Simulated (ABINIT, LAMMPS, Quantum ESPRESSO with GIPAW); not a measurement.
# Si11B4O28: 17O MQMAS, from peak positions to sites

The model is an amorphous boron-doped silica of 43 atoms, Si11B4O28, relaxed by DFT; shifts by GIPAW (PBE, against liquid water), field gradients by PAW. The triple-quantum MAS spectrum is simulated at 20 T (115.5 MHz, spin 5/2), sheared, with both axes in ppm so that δ_F1 = δ_iso − (10/17) δ_QIS and the centre of gravity δ_F2 = δ_iso + δ_QIS.

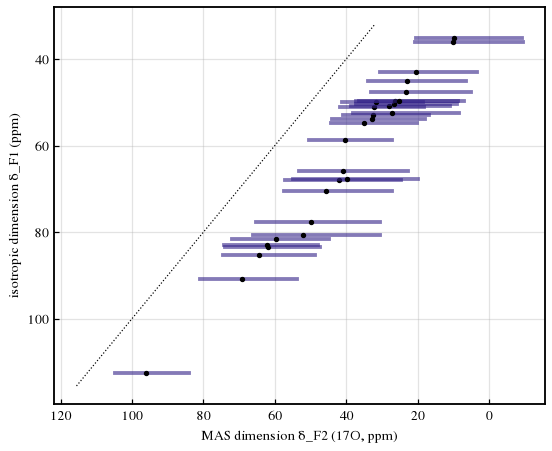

Each bar is the ridge of one atom, or of like atoms, drawn over its width; the dot is its centre of gravity, and the dotted line is δ_F1 = δ_F2.

```csv
ridge,atoms,δ_F1 (ppm),δ_F2 (ppm)
1,1,112.64,95.99
2,1,90.86,69.06
3,1,85.24,64.32
4,1,83.36,62.02
5,1,83.07,62.05
6,1,81.50,59.76
7,1,80.70,52.02
8,1,77.71,49.88
9,1,70.58,45.79
10,1,67.92,42.10
11,1,67.71,39.73
12,1,65.82,40.99
13,1,58.76,40.21
14,1,54.72,34.98
15,1,53.84,32.90
16,1,53.02,32.43
17,1,52.55,27.27
18,1,51.20,32.21
19,1,50.87,28.02
20,1,50.43,26.64
21,1,49.96,31.57
22,1,49.80,26.27
23,1,49.75,25.33
24,1,47.57,23.33
25,1,45.09,22.86
26,1,43.03,20.31
27,1,35.98,10.10
28,1,35.18,9.86
```

Q: What are the isotropic shift and the quadrupolar product behind each ridge?

δ_iso = (17 δ_F1 + 10 δ_F2) / 27 and δ_QIS = (17/27)(δ_F2 − δ_F1) = −6000 (P_Q/ν0)² ppm, with P_Q = |C_Q| (1 + η²/3)^½.

```csv
ridge,δ_iso (ppm),P_Q (MHz),surroundings in the model,mean bond (Å),bridge angle (°)
1,106.5,4.83,bridging B-O-B,1.385,114
2,82.8,5.52,bridging B-O-Si,1.512,130
3,77.5,5.41,bridging B-O-Si,1.509,136
4,75.5,5.47,bridging B-O-Si,1.501,132
5,75.3,5.42,bridging B-O-Si,1.502,132
6,73.4,5.52,bridging B-O-Si,1.502,126
7,70.1,6.34,bridging B-O-Si,1.521,156
8,67.4,6.24,bridging B-O-Si,1.485,160
9,61.4,5.89,bridging Si-O-Si,1.641,147
10,58.4,6.01,bridging B-O-Si,1.506,127
11,57.3,6.26,bridging B-O-Si,1.482,161
12,56.6,5.90,bridging B-O-Si,1.501,144
13,51.9,5.09,bridging Si-O-Si,1.645,122
14,47.4,5.26,bridging Si-O-Si,1.634,139
15,46.1,5.41,bridging Si-O-Si,1.645,127
16,45.4,5.37,bridging Si-O-Si,1.627,150
17,43.2,5.95,bridging Si-O-Si,1.634,174
18,44.2,5.15,bridging Si-O-Si,1.627,138
19,42.4,5.65,bridging Si-O-Si,1.628,155
20,41.6,5.77,bridging Si-O-Si,1.645,149
21,43.1,5.07,bridging Si-O-Si,1.630,132
22,41.1,5.74,bridging Si-O-Si,1.647,135
23,40.7,5.85,bridging Si-O-Si,1.620,152
24,38.6,5.82,bridging Si-O-Si,1.626,164
25,36.9,5.58,bridging Si-O-Si,1.642,135
26,34.6,5.64,bridging Si-O-Si,1.620,151
27,26.4,6.02,bridging Si-O-Si,1.614,178
28,25.8,5.95,bridging Si-O-Si,1.626,160
```

The last columns come from the model and can't be read from the spectrum alone. By surroundings the 17O shifts are bridging B-O-B: 106.5; bridging B-O-Si: 56.6 to 82.8; bridging Si-O-Si: 25.8 to 61.4 ppm. The shares of structural units belong to this one small cell, cooled at 100 K/ps, and are not those of a real glass. In tests on quartz and corundum these datasets gave field gradients at O and Al 7 to 9 % below those of a second PAW code. The response used a single k-point, (¼, ¼, ¼). In tests on three oxide cells of about 25 atoms that left errors of 1 to 3.5 ppm on Si and Al, under 1 ppm on B, Li and H and 5 to 12 ppm on O (r.m.s., against a shifted 2×2×2 mesh); other nuclei were not tested. Spans missed by up to 10 ppm on Si and Al and by tens of ppm on O, so none are given for anions. The reference line of 17O has a scatter of 5.2 ppm. gipaw.x counted a few levels as not converged, no more than the empty bands of the run.

Measured cost of this study's runs, whether or not they are used above (PBE, Si11B4O28, 43 atoms), on shared hosts:

| program | run | k-mesh | cutoff | hardware | wall time |
| --- | --- | --- | --- | --- | --- |
| Quantum ESPRESSO's pw.x | SCF | 1×1×1 | 50 Ry | 8 MPI ranks of Arm Neoverse N1 | 2.8 min |
| Quantum ESPRESSO's gipaw.x | NMR shieldings | 1×1×1 | 50 Ry | 8 MPI ranks of Arm Neoverse N1 | 20 min |

Each time is that of one step. Some steps read the files of earlier runs, which need not all be listed here.

[Logs are printed without paths, hosts, clocks, repeated set-up lines and the standing remarks that a program may print on its own settings, such as how far it seeks lower states.]

[Hosts, paths, dates, database ids (printed as entryN), source tags and the programs' standing remarks are cut or masked in the printed files.]

[Where a shifted k mesh is named, it is that of the shielding runs; field gradients and relaxations by the unnamed code can have run on the unshifted mesh.]

[This study's Quantum ESPRESSO runs used a patched development version (8.0dev).]
